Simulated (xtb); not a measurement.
**GFN2-xTB run of CH2FO2S− (SMILES O=S([O-])CF)**

Wanted: a geometry optimisation of CH2FO2S−. 

Program for the calculation: xtb 6.7.1.

3 further runs of the same task are left out: 2 that didn't finish, 1 set aside as unsound or not needed.

### 1 The system as given

The species is CH2FO2S− (7 atoms), meant as a singlet with charge -1. SMILES: `O=S([O-])CF`. Geometry: relaxed at GFN2-xTB. This is one conformer, not always the lowest. The run starts from this shape.

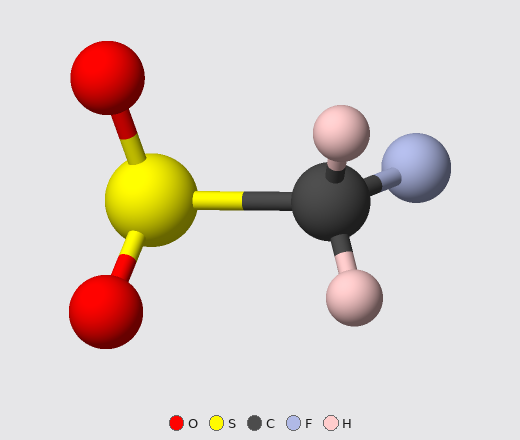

Viewed from a chosen angle; oxygen red, sulfur yellow, carbon dark grey, fluorine light blue, hydrogen pink.

### 2 A geometry optimisation at GFN2-xTB

Contents of mol.xyz:

```xyz
7

O     -1.520820     1.023760     0.825900
S     -0.035510     0.924920     0.839700
O      0.467350     0.110560     1.975800
C      0.185140    -0.346470    -0.656160
F      1.300650    -0.094110    -1.444480
H      0.295380    -1.349180    -0.240510
H     -0.692200    -0.269490    -1.300250
```

The run is started by

```sh
$ xtb mol.xyz -c -1 -u 0 --opt vtight --parallel 1 | tee mol.out
```

Output:

```text
* xtb version 6.7.1
[...]
          :  # basis functions                  28          :
[...]
          :  # electrons                        32          :
[...]
          :  Hamiltonian                  GFN2-xTB          :
[...]
          :  net charge                         -1          :
          :  unpaired electrons                  0          :
[...]
   *** convergence criteria satisfied after 11 iterations ***
[...]
   *** GEOMETRY OPTIMIZATION CONVERGED AFTER 9 ITERATIONS ***
[...]
   *** convergence criteria satisfied after 3 iterations ***
[...]
         ::                     SUMMARY                     ::
         :::::::::::::::::::::::::::::::::::::::::::::::::::::
         :: total energy             -19.487905401381 Eh    ::
         :: gradient norm              0.000036120447 Eh/a0 ::
         :: HOMO-LUMO gap              4.856843067227 eV    ::
         ::.................................................::
         :: SCC energy               -19.560240113156 Eh    ::
         :: -> isotropic ES            0.203240589253 Eh    ::
         :: -> anisotropic ES         -0.004693694596 Eh    ::
         :: -> anisotropic XC         -0.004593592570 Eh    ::
         :: -> dispersion             -0.004362704804 Eh    ::
         :: repulsion energy           0.072334711775 Eh    ::
         :: add. restraining           0.000000000000 Eh    ::
         :: total charge              -1.000000000000 e     ::
         :::::::::::::::::::::::::::::::::::::::::::::::::::::
[...]
        16        2.0000           -0.1733099              -4.7160 (HOMO)
        17                          0.0051758               0.1408 (LUMO)
[...]
     #   Z          covCN         q      C6AA      α(0)
     1   8 O        0.859    -0.610    26.364     6.884
     2  16 S        2.656     0.433   124.658    18.792
     3   8 O        0.859    -0.599    26.098     6.849
     4   6 C        3.567     0.047    20.593     6.608
     5   9 F        0.783    -0.301    12.331     4.148
     6   1 H        0.924     0.018     2.765     2.600
     7   1 H        0.924     0.012     2.853     2.641
[...]
     #   Z sym  total        # sym  WBO       # sym  WBO       # sym  WBO
 ---------------------------------------------------------------------------
     1   8 O    1.897 --     2 S    1.704     3 O    0.117
     2  16 S    4.252 --     3 O    1.719     1 O    1.704     4 C    0.803
     3   8 O    1.913 --     2 S    1.719     1 O    0.117
     4   6 C    3.809 --     7 H    0.981     6 H    0.980     5 F    0.912
                             2 S    0.803
     5   9 F    0.968 --     4 C    0.912
     6   1 H    1.000 --     4 C    0.980
     7   1 H    1.000 --     4 C    0.981
 ---------------------------------------------------------------------------
[...]
molecular dipole:
                 x           y           z       tot (Debye)
 q only:        0.474      -0.582      -1.770
   full:        0.283      -1.050      -1.907       5.579
molecular quadrupole (traceless):
[...]
          | TOTAL ENERGY              -19.487905401381 Eh   |
          | GRADIENT NORM               0.000036120447 Eh/α |
          | HOMO-LUMO GAP               4.856843067227 eV   |
           -------------------------------------------------
[...]
```

Standard error:

```text
normal termination of xtb
```

It also wrote xtbopt.xyz:

```text
7
 energy: -19.487905401381 gnorm: 0.000036120447 xtb: 6.7.1
O           -1.51807394260900        1.02890973086994        0.82068150074019
S           -0.03338670681786        0.92399042113785        0.84091657227059
O            0.46133265002874        0.10607728036306        1.97788156955912
C            0.18655303831404       -0.34643506822573       -0.65510161407234
F            1.29676969718250       -0.09073767772740       -1.45010586273060
H            0.30183940707230       -1.34884746333632       -0.24030206536122
H           -0.69504414317072       -0.27296722308140       -1.29397010040574
```

Run time: 0.14 s. Hardware: 1 thread of Intel Xeon at 2.70GHz, shared host.

Step by step:

| step | energy from the first frame kept (eV) |
| --- | --- |
| 0 | 0.0000 |
| 1 | 0.0000 |
| 2 | 0.0000 |
| 3 | 0.0000 |
| 4 | 0.0000 |
| 5 | 0.0000 |
| 6 | 0.0000 |
| 7 | 0.0000 |
| 8 | 0.0000 |

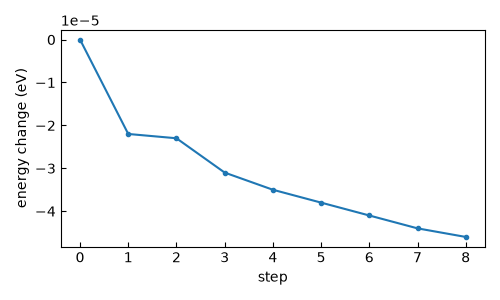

Energy along the run.

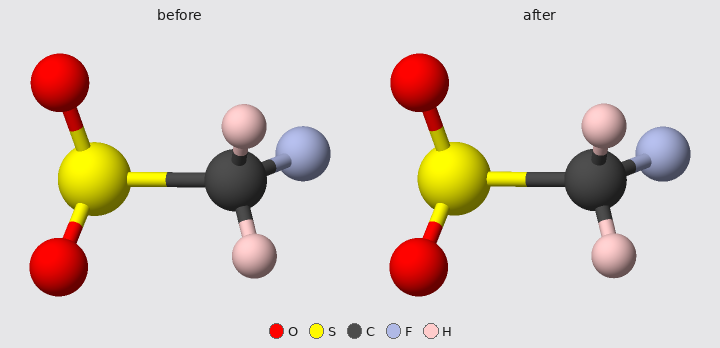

Before and after, at one scale.

After the run. Bond lengths: O1–S2 1.489 Å, S2–O3 1.485 Å, S2–C4 1.975 Å, C4–F5 1.389 Å, C4–H6 1.091 Å, C4–H7 1.091 Å. Angles: O1–S2–O3 112.4°, O1–S2–C4 98.4°, O3–S2–C4 100.9°, S2–C4–F5 113.8°, S2–C4–H6 108.3°, S2–C4–H7 108.1°, F5–C4–H6 107.6°, F5–C4–H7 107.4°, H6–C4–H7 111.7°.

### 3 Outcome

Level: GFN2-xTB.

| quantity | value |
| --- | --- |
| total energy at the end | -19.48791 Eh |
| HOMO energy | -4.72 eV |
| LUMO energy | 0.14 eV |
| HOMO–LUMO gap | 4.86 eV |
| dispersion energy | -11.45 kJ/mol |
| mean polarisability (D4 model) | 48.5 bohr³ |

In words: At the final geometry: Bond lengths: O1–S2 1.489 Å, S2–O3 1.485 Å, S2–C4 1.975 Å, C4–F5 1.389 Å, C4–H6 1.091 Å, C4–H7 1.091 Å. Angles: O1–S2–O3 112.4°, O1–S2–C4 98.4°, O3–S2–C4 100.9°, S2–C4–F5 113.8°, S2–C4–H6 108.3°, S2–C4–H7 108.1°, F5–C4–H6 107.6°, F5–C4–H7 107.4°, H6–C4–H7 111.7°. The optimisation took 9 steps and changed the energy by -0.000 eV.
